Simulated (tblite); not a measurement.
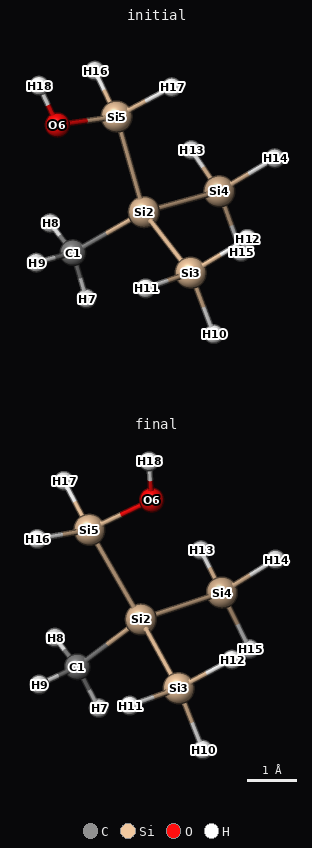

The structure of CH12OSi4 before (top) and after (bottom) a relaxation, at one scale.

A ball-and-stick model, seen from a free direction.

The calculation used GFN2-xTB geometry optimisation, gas phase in tblite 0.8.0. 

Q: Describe what moved and what it gained.

A: After 217 geometry steps the energy has fallen by 9.81 kcal/mol. The largest move after the best rigid fit is that of H17, 2.80 Å. Largest moves by element: H 2.80 Å, O 2.11 Å, Si 0.57 Å, C 0.26 Å. Some distances before and after: Si2–Si3 2.260 → 2.347 Å, Si2–Si4 2.269 → 2.345 Å, C1–Si2 1.849 → 1.923 Å, Si2–Si5 2.262 → 2.322 Å. Among the angles between lasting bonds that change: Si2–Si5–O6 111.1° → 96.7°, Si2–Si5–H16 111.0° → 118.9°, Si4–Si2–Si5 106.7° → 112.6°. Among other motions, groups turn about Si2–Si5 by about 125°.

The GFN2-xTB geometry optimisation behind this (18 atoms in its input) needed 2.3 s (wall time) on one thread of Arm Neoverse V1, with a peak memory of 0.18 GiB. The host was shared with other jobs, which can slow a run.
